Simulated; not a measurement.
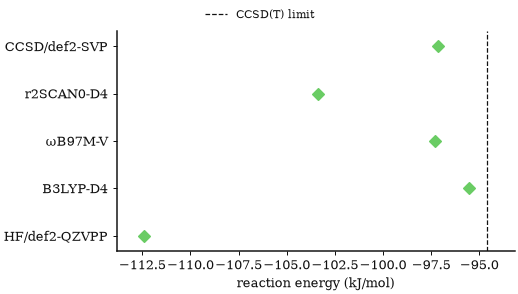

Electronic reaction energy of InNH₄O ([NH2][InH][OH]) + HCl (Cl) → InNH₃Cl ([NH2][InH][Cl]) + H₂O (O) (SMILES in brackets) at several levels (functionals in def2-TZVPP unless a basis is named), isolated molecules at PBE0-D4 triple-zeta geometries, minima by their frequencies, no zero-point or thermal terms. The line is frozen-core CCSD(T) at the basis limit (MP2 extrapolated from triple and quadruple zeta, plus CCSD(T) less MP2 in a smaller set). The distance of CCSD/def2-SVP to the limit includes basis error. Core potentials past Kr.

Question: What range do the values span, the line included?

Answer: From −112.4 kJ/mol (HF/def2-QZVPP) to −94.6 kJ/mol (CCSD(T) limit).

Question: Which level comes closest to the line (CCSD(T) limit), and which misses most?

Answer: Closest B3LYP-D4 (−95.5 kJ/mol), against −94.6 kJ/mol; farthest HF/def2-QZVPP (−112.4 kJ/mol).

Known limits of this run: outer-core shells are correlated without core-valence functions, which makes the correlated values less sure; spin-orbit coupling is left out, and with In it can shift these values.
